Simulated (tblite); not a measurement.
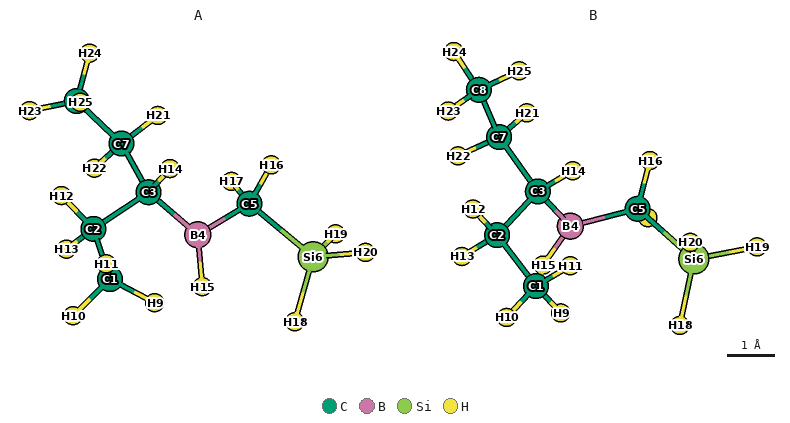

Two geometries of C6H17BSi, drawn at one scale. One is the start of a relaxation, the other its converged end. A ball-and-stick model, seen at a tilt.

These are results of GFN2-xTB geometry optimisation, gas phase (tblite 0.8.0), not measurements. 

### Which of the two is the end point?

Structure B is the relaxed one. The atom that moves furthest after the best rigid fit is H15 (2.23 Å). By element the largest moves are H 2.23 Å, Si 1.16 Å, B 1.03 Å, C 0.80 Å. Near-neighbour distances that change, for instance: C5–Si6 1.848 → 1.915 Å, C5–H16 1.130 → 1.090 Å, C1–H10 1.121 → 1.088 Å, C7–C8 1.495 → 1.525 Å. Bond angles that change, for instance: B4–C5–Si6 114.4° → 108.0°, C2–C1–H9 116.6° → 110.4°, B4–C5–H16 107.4° → 113.6°. Among other motions, groups turn about B4–C5 by about 90°, C3–B4 by about 60°, C7–C8 by about 45°. Over 237 geometry steps the energy falls by 22.6 kcal/mol. Cost: 1.8 s on 1 thread of Arm Neoverse V2, on a shared host.
